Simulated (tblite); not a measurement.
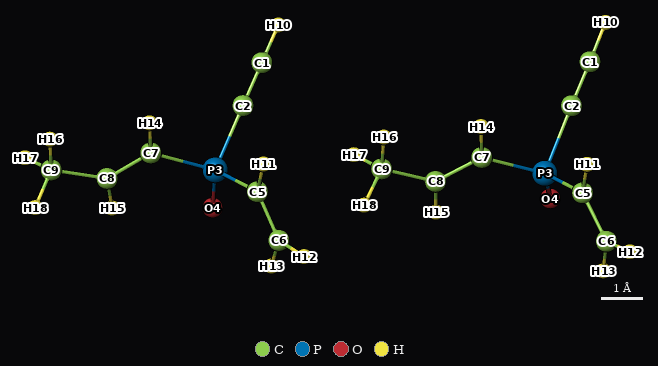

Two geometries of C$_{7}$H$_{9}$OP, drawn at one scale. One is the start of a relaxation, the other its converged end. A ball-and-stick model, seen at a tilt.

Level of theory: tblite 0.8.0, GFN2-xTB geometry optimisation, gas phase. 

Which one is relaxed?

Answer. The left one is the relaxed one. The energy falls by 51.9 kJ/mol in 63 geometry steps. O4 moves most after the best rigid fit: 0.46 Å. By element the largest moves are O 0.46 Å, H 0.22 Å, C 0.17 Å, P 0.12 Å. Among the contacts that change: P3–C5 1.749 → 1.815 Å, C2–P3 1.831 → 1.780 Å, P3–O4 1.516 → 1.465 Å, P3–C7 1.758 → 1.807 Å. Bond angles that change, for instance: C2–P3–O4 100.0° → 114.8°, O4–P3–C5 124.0° → 114.9°, O4–P3–C7 122.5° → 115.0°.

The GFN2-xTB geometry optimisation behind this (18 atoms in its input) took 0.38 s of wall time on one thread of Arm Neoverse V2, with a peak memory of 0.18 GiB. The host was shared with other jobs.
